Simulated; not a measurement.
```yaml
crystal:
  periodic: [false, false, false]
  atoms:
    - {symbol: Si, position_ang: [-0.978285, -1.027121, -0.233789]}
    - {symbol: C, position_ang: [-0.676640, 0.126383, 1.194100]}
    - {symbol: H, position_ang: [0.315990, -1.357011, -0.932629]}
    - {symbol: H, position_ang: [-1.515573, -2.342840, 0.195863]}
    - {symbol: H, position_ang: [-1.861959, -0.439795, -1.270286]}
    - {symbol: H, position_ang: [1.652678, 1.749223, -0.783907]}
    - {symbol: F, position_ang: [1.107897, 2.478803, -0.580833]}
    - {symbol: H, position_ang: [1.553260, -0.442865, -1.008225]}
    - {symbol: F, position_ang: [2.268101, 0.164585, -1.053752]}
    - {symbol: H, position_ang: [-0.277513, 1.082009, 0.846975]}
    - {symbol: H, position_ang: [0.027262, -0.309065, 1.906639]}
    - {symbol: H, position_ang: [-1.615118, 0.317596, 1.719846]}
basis:
  gaussian: {orbitals: def2-TZVPP}
hamiltonian: {xc: {name: B3LYP}, dispersion: d4}
```

Work out the structure from the coordinates.

It has 12 atoms: 1 carbon, 8 hydrogen, 2 fluorine and 1 silicon (CH₈F₂Si). Judged by distances it falls into 3 fragments: CH6Si, HF, HF. The point group is C1. Coordination: 1 Si tetrahedral; 1 C tetrahedral.

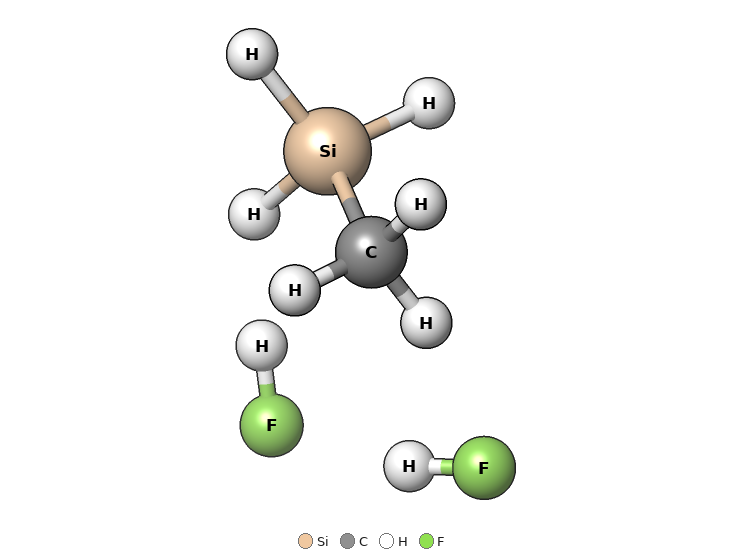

The picture comes from a calculation with the program.

The B3LYP-D4/def2-TZVPP run behind this (12 atoms in its input) took 2 s on 4 threads (processor not recorded). The program was a development build.
